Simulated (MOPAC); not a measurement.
# CH4GaO (SMILES C[O][GaH]): PM6-D3H4X

What is the adiabatic ionisation energy of CH4GaO at PM6-D3H4X? 

The results are computed with MOPAC 23.2.5.

9 further runs of the same task are left out: 2 that didn't finish, 7 set aside as unsound or not needed.

## 1. The molecule

CH4GaO: 7 atoms, total charge 0, spin state doublet. As SMILES, `C[O][GaH]`. All atoms were displaced at random from a relaxed shape. The run starts from this shape.

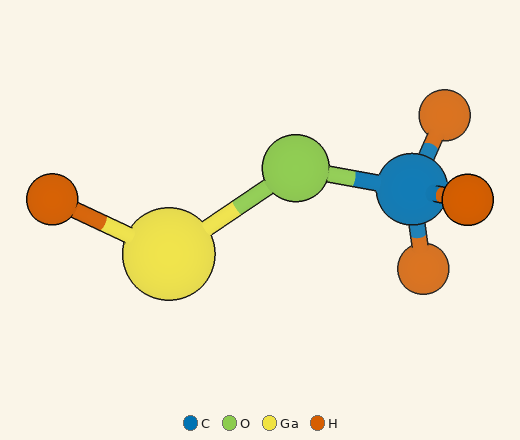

The structure, seen from a chosen angle (carbon blue, oxygen green, gallium yellow, hydrogen orange).

## 2. A structure relaxation at PM6-D3H4X

The input, calc.mop:

```
PM6-D3H4X DOUBLET DISP GNORM=0.02 PRECISE MULLIK UHF CYCLES=300 AUX(PRECISION=6) THREADS=1
CH4GaO charge 0

C -0.568183 1 0.843610 1 -0.069687 1
O 0.333310 1 -0.109684 1 0.429754 1
Ga 0.856726 1 -1.645426 1 -0.329400 1
H -1.029551 1 0.557974 1 -1.052471 1
H -0.074542 1 1.811473 1 -0.199747 1
H -1.401791 1 0.964566 1 0.632706 1
H 1.912921 1 -2.443031 1 0.574220 1
```

Command:

```
$ mopac calc.mop
```

calc.out:

```text
MOPAC v23.2.5
PM6-D3H4X CALCULATION RESULTS
[...]
 *  GNORM      - EXIT WHEN GRADIENT NORM DROPS BELOW 0.020
[...]
           Empirical Formula: C H4 O Ga  =     7 atoms
      MOLECULAR POINT GROUP   :   Cs
[...]
 CYCLE:     1 TIME:   0.008 TIME LEFT:  2.00D  GRAD.:    62.824 HEAT: -8.568587
[...]
 CYCLE:    65 TIME:   0.008 TIME LEFT:  2.00D  GRAD.:     0.011 HEAT: -12.43639
[...]
     SCF FIELD WAS ACHIEVED
[...]
                              SUM =        -12.43639 KCAL/MOL = FINAL HEAT OF FORMATION
          TOTAL ENERGY            =       -527.08653 EV
          ELECTRONIC ENERGY       =      -1272.89009 EV
          CORE-CORE REPULSION     =        745.80355 EV
          COSMO AREA              =         98.20 SQUARE ANGSTROMS
          COSMO VOLUME            =         81.01 CUBIC ANGSTROMS
          GRADIENT NORM           =          0.01090          =       0.00412 PER ATOM
          IONIZATION POTENTIAL    =          8.844307 EV
          ALPHA SOMO LUMO (EV)    =         -8.844 -0.010
          BETA  SOMO LUMO (EV)    =        -10.727 -1.079
          NO. OF ALPHA ELECTRONS  =          9
          NO. OF BETA  ELECTRONS  =          8
          MOLECULAR WEIGHT        =        101.7770         POINT GROUP:  Cs
[...]
                             CARTESIAN COORDINATES
   1    C       -0.595451126     0.844202006    -0.078968986
   2    O        0.518227542     0.010941416     0.177664098
   3   Ga        0.758875993    -1.716743355    -0.196247303
   4    H       -0.770370221     0.916748068    -1.175041553
   5    H       -0.267650803     1.828266481     0.339386015
   6    H       -1.488966547     0.460605340     0.461079298
   7    H        2.105316640    -2.204064829     0.258149166
           Empirical Formula: C H4 O Ga  =     7 atoms
      MOLECULAR POINT GROUP   :   Cs
[...]
              NET ATOMIC CHARGES AND DIPOLE CONTRIBUTIONS
  ATOM NO.   TYPE          CHARGE      No. of ELECS.   s-Pop       p-Pop
    1          C          -0.127604        4.1276     1.10054     3.02707
    2          O          -0.498169        6.4982     1.77156     4.72661
    3         Ga           0.130071        2.8699     1.47816     1.39177
    4          H           0.127515        0.8725     0.87249
    5          H           0.144925        0.8551     0.85507
    6          H           0.127502        0.8725     0.87250
    7          H           0.095760        0.9042     0.90424
 DIPOLE           X         Y         Z       TOTAL
 POINT-CHG.    -1.003    -0.514    -0.582     1.268
 HYBRID         0.289     0.507     0.267     0.642
 SUM           -0.713    -0.007    -0.314     0.780
[...]
                    (S**2)  =    0.758210
[...]
 * JOB ENDED NORMALLY *
[...]
```

Wall time 0.2 s (1 thread of Arm Neoverse N1, shared host).

Step by step:

```tsv
step	energy from the first frame kept (eV)	largest force (eV/Å)
0	0.0000	1.5112
3	-0.1411	0.3267
6	-0.1514	0.2010
9	-0.1531	0.0476
12	-0.1539	0.0234
15	-0.1540	0.0121
18	-0.1540	0.0060
21	-0.1541	0.0034
24	-0.1541	0.0045
27	-0.1541	0.0010
30	-0.1541	0.0037
33	-0.1540	0.0658
36	-0.1553	0.1167
39	-0.1576	0.0868
42	-0.1625	0.1409
45	-0.1645	0.0187
48	-0.1665	0.0786
51	-0.1676	0.0198
54	-0.1677	0.0033
57	-0.1677	0.0011
60	-0.1675	0.1219
63	-0.1677	0.0028
64	-0.1677	0.0003
```

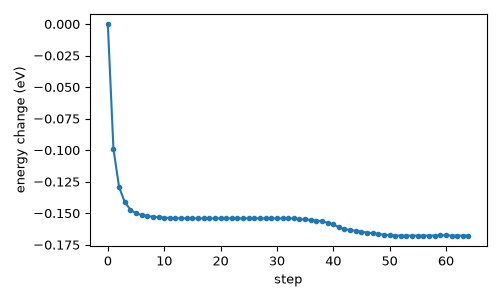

Energy along the run.

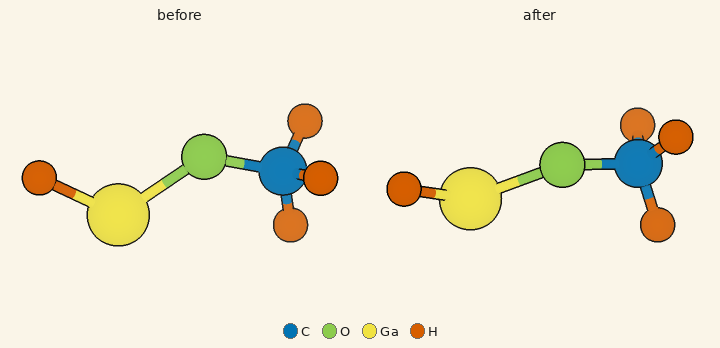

Before and after, at one scale.

After the run. Bond lengths: C1–O2 1.414 Å, O2–Ga3 1.784 Å, C1–H4 1.112 Å, C1–H5 1.118 Å, C1–H6 1.112 Å, Ga3–H7 1.502 Å. Angles: C1–O2–Ga3 129.7°, O2–C1–H4 109.9°, O2–C1–H5 102.7°, O2–C1–H6 110.0°, O2–Ga3–H7 111.8°, H4–C1–H5 110.9°, H4–C1–H6 112.0°, H5–C1–H6 110.9°.

## 3. The singlet cation: a geometry optimisation at PM6-D3H4X

The input, job.mop:

```
PM6-D3H4X CYCLES=300 DISP CHARGE=1 GNORM=0.05 THREADS=1 AUX(PRECISION=6)
CH4GaO

C -0.595451 1 0.844202 1 -0.078969 1
O 0.518228 1 0.010941 1 0.177664 1
Ga 0.758876 1 -1.716743 1 -0.196247 1
H -0.770370 1 0.916748 1 -1.175042 1
H -0.267651 1 1.828266 1 0.339386 1
H -1.488967 1 0.460605 1 0.461079 1
H 2.105317 1 -2.204065 1 0.258149 1
```

Command:

```
$ mopac job.mop
```

job.out:

```text
MOPAC v23.2.5
PM6-D3H4X CALCULATION RESULTS
[...]
 *  GNORM      - EXIT WHEN GRADIENT NORM DROPS BELOW 0.050
[...]
           Empirical Formula: C H4 O Ga  =     7 atoms
      MOLECULAR POINT GROUP   :   Cs
[...]
 CYCLE:     1 TIME:   0.008 TIME LEFT:  2.00D  GRAD.:    96.304 HEAT:  186.8427
[...]
 CYCLE:    33 TIME:   0.000 TIME LEFT:  2.00D  GRAD.:     0.048 HEAT:  171.6197
[...]
     SCF FIELD WAS ACHIEVED
[...]
                              SUM =        171.61967 KCAL/MOL = FINAL HEAT OF FORMATION
          TOTAL ENERGY            =       -519.09168 EV
          ELECTRONIC ENERGY       =      -1260.42763 EV
          CORE-CORE REPULSION     =        741.33594 EV
          COSMO AREA              =         98.36 SQUARE ANGSTROMS
          COSMO VOLUME            =         80.66 CUBIC ANGSTROMS
          GRADIENT NORM           =          0.04770          =       0.01803 PER ATOM
          IONIZATION POTENTIAL    =         16.954297 EV
          HOMO LUMO ENERGIES (EV) =        -16.954 -6.835
          NO. OF FILLED LEVELS    =          8
          MOLECULAR WEIGHT        =        101.7770         POINT GROUP:  Cs
[...]
                             CARTESIAN COORDINATES
   1    C       -0.663429232     0.848214554    -0.113396515
   2    O        0.465717501    -0.000464663     0.174805291
   3   Ga        0.879692080    -1.632370959    -0.124787189
   4    H       -0.784672265     0.953602290    -1.214755610
   5    H       -0.297691137     1.807924877     0.357569229
   6    H       -1.569363507     0.459044093     0.403006105
   7    H        1.668992522    -2.889229292    -0.126411111
           Empirical Formula: C H4 O Ga  =     7 atoms
      MOLECULAR POINT GROUP   :   Cs
[...]
              NET ATOMIC CHARGES AND DIPOLE CONTRIBUTIONS
  ATOM NO.   TYPE          CHARGE      No. of ELECS.   s-Pop       p-Pop
    1          C          -0.135949        4.1359     1.13306     3.00289
    2          O          -0.383085        6.3831     1.76242     4.62066
    3         Ga           0.690533        2.3095     1.30459     1.00487
    4          H           0.170676        0.8293     0.82932
    5          H           0.209927        0.7901     0.79007
    6          H           0.170714        0.8293     0.82929
    7          H           0.277184        0.7228     0.72282
 DIPOLE           X         Y         Z       TOTAL
 POINT-CHG.    -0.338    -1.957    -0.764     2.128
 HYBRID        -0.350     0.598     0.013     0.693
 SUM           -0.688    -1.359    -0.751     1.698
[...]
 * JOB ENDED NORMALLY *
[...]
```

It took 0.08 s on 1 thread of Arm Neoverse N1, shared host.

Step by step:

```tsv
step	energy from the first frame kept (eV)	largest force (eV/Å)
0	0.0000	3.0635
2	-0.2595	1.0762
4	-0.4493	1.6025
6	-0.5658	0.6088
8	-0.6033	0.2252
10	-0.6150	0.2260
12	-0.6340	0.2555
14	-0.6514	0.1960
16	-0.6564	0.0714
18	-0.6578	0.0663
20	-0.6586	0.0473
22	-0.6592	0.0274
24	-0.6593	0.0137
26	-0.6595	0.0326
28	-0.6599	0.0246
30	-0.6601	0.0125
32	-0.6601	0.0013
```

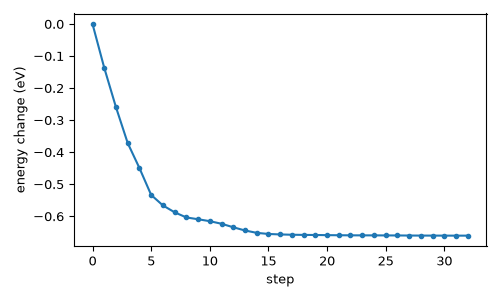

Energy along the run.

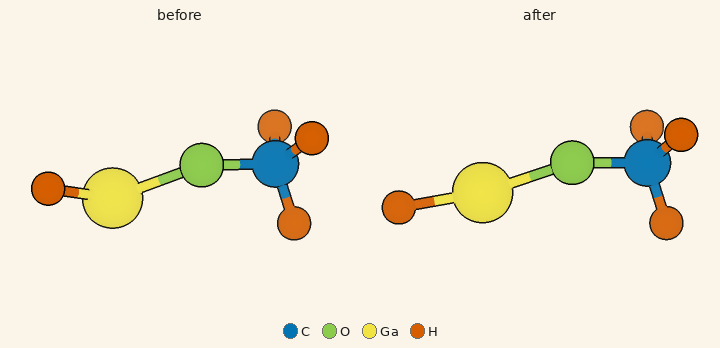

Before and after, at one scale.

After the run. Bond lengths: C1–O2 1.442 Å, O2–Ga3 1.710 Å, C1–H4 1.113 Å, C1–H5 1.130 Å, C1–H6 1.113 Å, Ga3–H7 1.484 Å. Angles: C1–O2–Ga3 135.8°, O2–C1–H4 109.8°, O2–C1–H5 99.4°, O2–C1–H6 109.8°, O2–Ga3–H7 159.6°, H4–C1–H5 111.5°, H4–C1–H6 113.8°, H5–C1–H6 111.5°.

## 4. Summary of results

Level: PM6-D3H4X.

| quantity | value |
| --- | --- |
| run 1, PM6-D3H4X: total energy at the end | -19.37007 Eh |
| run 1, PM6-D3H4X: dipole moment | 0.78 D |
| run 1, PM6-D3H4X: HOMO energy (over α and β) | -8.84 eV |
| run 1, PM6-D3H4X: LUMO energy (over α and β) | -1.08 eV |
| run 1, PM6-D3H4X: dispersion energy | -0.86 kJ/mol |
| run 1, PM6-D3H4X: heat of formation | -12.4 kcal/mol |
| run 1, PM6-D3H4X: ⟨S²⟩ | 0.758 |
| singlet cation: total energy at the end | -19.07627 Eh |
| singlet cation: HOMO energy | -16.95 eV |
| singlet cation: LUMO energy | -6.83 eV |
| singlet cation: HOMO–LUMO gap | 10.12 eV |
| singlet cation: dispersion energy | -0.85 kJ/mol |
| singlet cation: heat of formation | 171.6 kcal/mol |
| adiabatic ionisation energy (to the singlet cation, no zero-point term) | 7.981 eV |

The adiabatic ionisation energy (to the singlet cation, no zero-point term) is 7.98 eV (184 kcal/mol). The optimisation (run 1, PM6-D3H4X) took 64 steps and changed the energy by -0.168 eV. Mulliken charges (run 1, PM6-D3H4X) run from -0.54 on O2 to +0.19 on H5. The optimisation (singlet cation) took 32 steps and changed the energy by -0.660 eV.
